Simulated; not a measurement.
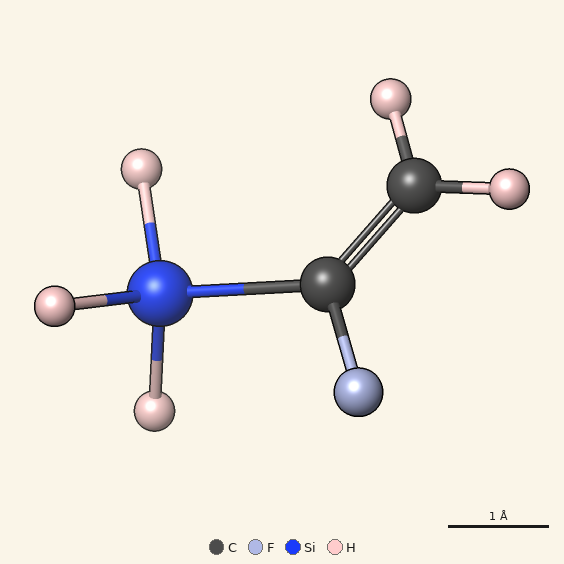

Rendered structure (ball-and-stick style).

The computed structure is the end point of a PBE0-D4/def2-TZVP optimisation.

Question: Give the formula.

Answer: C₂H₅FSi, 9 atoms: 2 carbon, 5 hydrogen, 1 fluorine and 1 silicon.

Question: What is its SMILES?

Answer: C=C(F)[SiH3]

Question: Describe its rings.

Answer: It has no ring.

Question: How many atoms are distinct by symmetry?

Answer: 8: 1 C, 1 C, 1 F, 1 Si, 1 H, 1 H, 1 H, 2 H.

Question: Give the symmetry (Schoenflies symbol).

Answer: Cs.

The parts below concern this one geometry. Atoms keep their numbers from picture to picture.

### Geometry

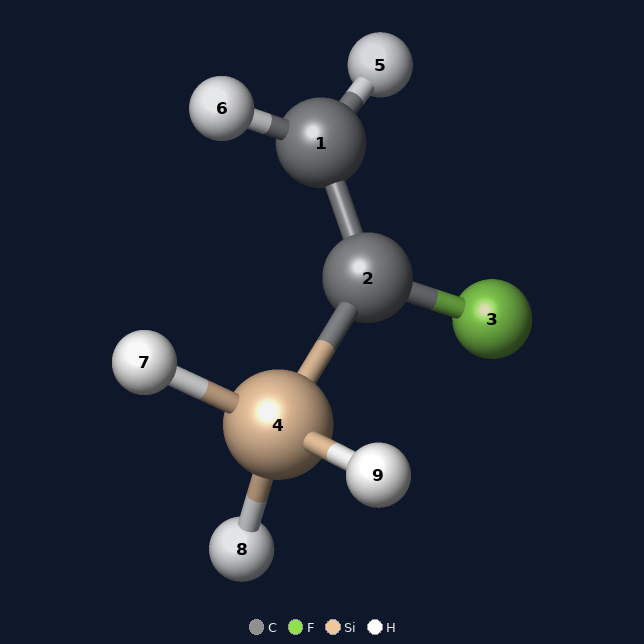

Numbered structure.

Question: Describe the coordination of atom 1.

Answer: C1 has 3 neighbours (C2 at 1.32, H5 at 1.08, H6 at 1.08 Å); the arrangement is trigonal planar.

Question: What is the geometry at Si4?

Answer: Si4 has 4 neighbours (C2 at 1.88, H7 at 1.48, H8 at 1.48, H9 at 1.48 Å); the arrangement is tetrahedral.

Question: What is the geometry at C2?

Answer: C2 has 3 neighbours (C1 at 1.32, F3 at 1.35, Si4 at 1.88 Å); the arrangement is trigonal planar.

### Thermal motion

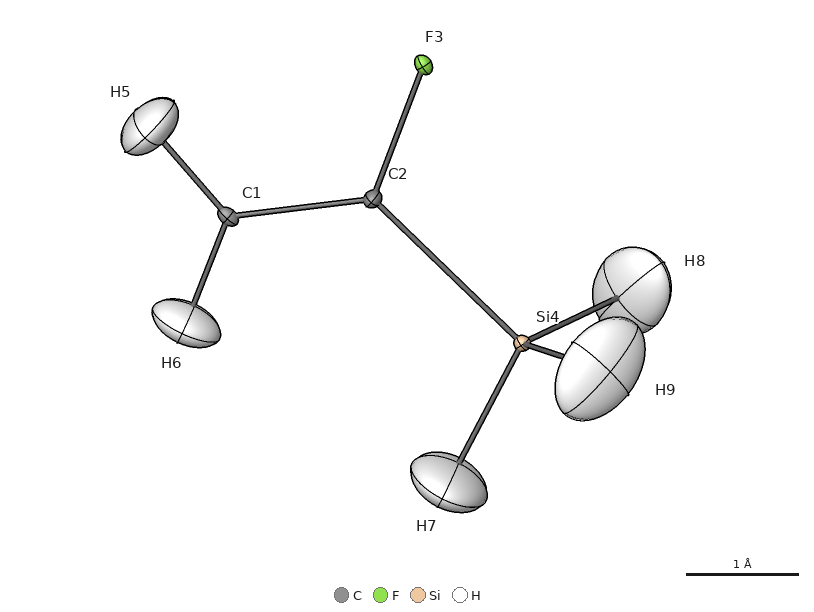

Displacement ellipsoids at the 50 % level, enlarged 1.5 times, from the internal vibrations of the free molecule (harmonic, no overall translation or rotation; no half-axis is drawn under 0.075 Å). Vibrations computed with RKS PBE0-D4/def2-TZVP. Temperature: 0 K (zero-point motion alone).

List U_eq and the three principal root-mean-square amplitudes for each kind of atom.

```json
{"atom": "C1", "U_eq (Å²)": "0.0014", "rms amplitudes (Å)": "0.032, 0.033, 0.046"}
{"atom": "C2", "U_eq (Å²)": "0.0018", "rms amplitudes (Å)": "0.034, 0.039, 0.051"}
{"atom": "F3", "U_eq (Å²)": "0.0010", "rms amplitudes (Å)": "0.022, 0.027, 0.042"}
{"atom": "Si4", "U_eq (Å²)": "0.00043", "rms amplitudes (Å)": "0.011, 0.020, 0.028"}
{"atom": "H5", "U_eq (Å²)": "0.0163", "rms amplitudes (Å)": "0.082, 0.136, 0.154"}
{"atom": "H6", "U_eq (Å²)": "0.0152", "rms amplitudes (Å)": "0.077, 0.139, 0.142"}
{"atom": "H7", "U_eq (Å²)": "0.0271", "rms amplitudes (Å)": "0.087, 0.160, 0.220"}
{"atom": "H8, H9", "U_eq (Å²)": "0.0280", "rms amplitudes (Å)": "0.086, 0.161, 0.225"}
```

### Vibrations

Harmonic vibrations computed with RKS PBE0-D4/def2-TZVP at a stationary point of the same level.

Question: How many vibrational modes are there, and where do they lie?

Answer: 21 modes: 132, 223, 340, 390, 630, 668, 689, 767, 914, 914, 930, 946, 956, 1224, 1396, 1701, 2237, 2241, 2250, 3171, 3270 cm⁻¹.

### Levels of theory compared

Program: an electronic-structure code.

Tabulate HOMO energy (eV) at these levels: B3LYP-D4/def2-TZVPP; BLYP-D4/def2-TZVPP; CAM-B3LYP-D4/def2-TZVPP; PBE-D4/def2-TZVPP; PBE0-D4/def2-TZVPP; r2SCAN0-D4/def2-TZVPP; revPBE-D4/def2-TZVPP.

| level | HOMO energy (eV) |
| --- | --- |
| B3LYP-D4/def2-TZVPP | −7.59 |
| BLYP-D4/def2-TZVPP | −6.45 |
| CAM-B3LYP-D4/def2-TZVPP | −9.17 |
| PBE-D4/def2-TZVPP | −6.60 |
| PBE0-D4/def2-TZVPP | −7.82 |
| r2SCAN0-D4/def2-TZVPP | −7.98 |
| revPBE-D4/def2-TZVPP | −6.53 |

### Charges

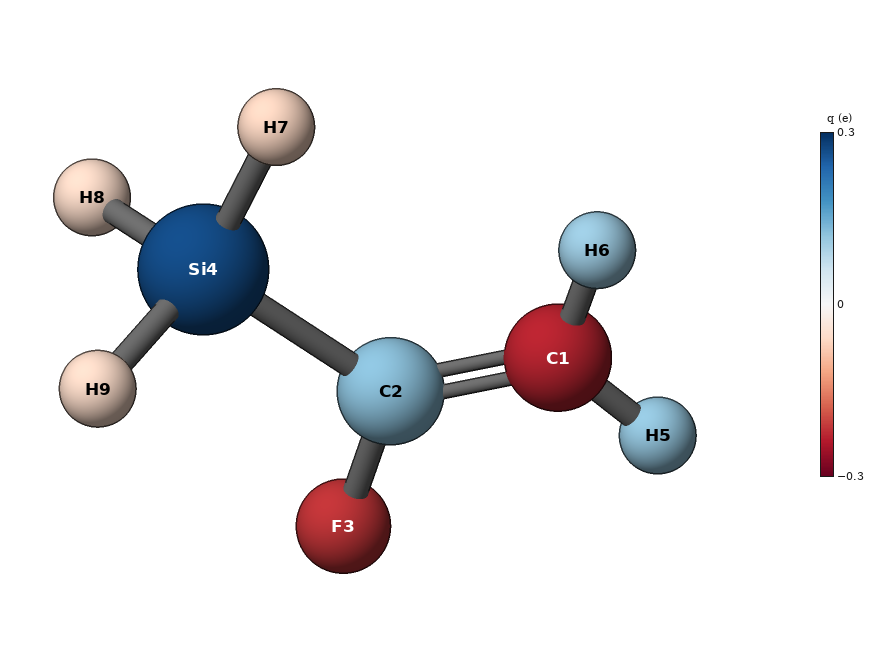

Atoms are coloured by their Mulliken charges. Method: RKS B3LYP-D4/def2-TZVPP.

List the Mulliken charges.

```tsv
atom	value (e)
C1	−0.23
C2	0.12
F3	−0.21
Si4	0.27
H5	0.12
H6	0.11
H7	−0.06
H8	−0.05
H9	−0.05
```

Mulliken values depend strongly on the basis set and can even reverse the polarity of a bond.

Timing: 9 timed runs behind this (inputs of 9 atoms) took 1.7 to 94 s of wall time each (median 2.6 s), on 2 threads of Arm Neoverse V2. For example: revPBE-D4/def2-TZVPP single point, 1.7 s; PBE-D4/def2-TZVPP single point, 2.2 s; PBE0-D4/def2-TZVPP single point, 2.3 s; B3LYP-D4/def2-TZVPP single point, 3.5 s; r2SCAN0-D4/def2-TZVPP single point, 3.6 s; PBE0-D4/def2-TZVP vibrational analysis, 94 s. Launch command: `dft run in.yaml --threads 2 --pin off --events-out ev --progress --plain --max-ram 4352MiB`. This isn't a like-for-like benchmark. The hosts were shared, and the program was a development build.
